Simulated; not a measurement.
# Is the response still linear at 0.25 V/Å? 1T-CdCl2 monolayer

The dipole of a slab grows in proportion to a weak field along its normal. Does the weak-field slope carry to a strong field?

Set-up. Plane waves with PAW datasets (the program's set soft_2), PBE-D3(BJ); atoms held at their relaxed places, 18 Å of vacuum, dipole correction, cell area 12.83 Å², 12×12 k-points, smearing 0.05 eV. Without field the slab has a gap of 3.97 eV.

| run | field (V/Å) | dipole (e·Å) |
| --- | --- | --- |
| run 1 | −0.03 | −0.00851 |
| run 2 | 0.00 | 0.00000 |
| run 3 | 0.03 | 0.00851 |
| run 4 | 0.25 | ? |

**Question.** What value belongs in the row marked “?”, and how far can the other rows tell?

A least-squares line through the 3 rows shown has slope 0.283667 and intercept 0.000000; no row lies more than 0.00001 e·Å off it. A perfect conductor with that slope would be 180.95 × 0.28367 / 12.83 = 4.00 Å thick. At 0.25 it gives 0.283667 × 0.25 + 0.000000 = 0.07092 e·Å, beyond the rows fitted. Rounding and scatter of the rows alone allow about ±0.00004 e·Å there.

The run itself gives 0.07093 e·Å: a miss of +0.00001 e·Å. That is under 1 % of the induced dipole, so the response is still linear.

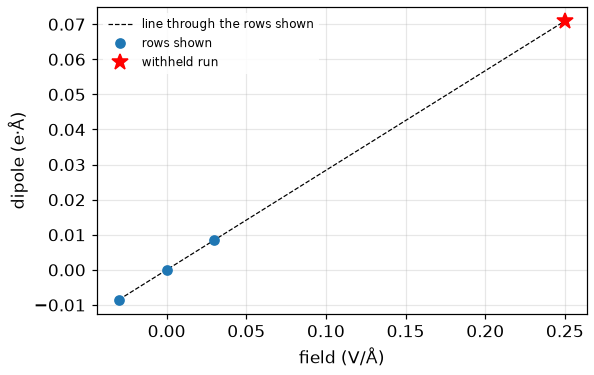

The fit and the withheld run.

**Limits.** Ions are held, so this is the electronic response. Of the series that stay linear within 1 %, this collection keeps about one in seven, and it keeps all that bend.

Measured cost of this study's runs, whether or not they are used above (CdCl2, 3 atoms, k-mesh 12×12×1, cutoff 420 eV), all on 2 threads of Arm Neoverse V1, shared host:

| run | level | runs | wall time |
| --- | --- | --- | --- |
| cell relaxation | PBE-D3(BJ) | 1 | 41 s |
| SCF, bands and DOS | PBE-D3(BJ) | 2 | 20 s each |
| SCF and bands | PBE-D3(BJ) | 4 | 12 s each |
| SCF and bands | PBE, spin-orbit | 2 | 65 to 66 s each |
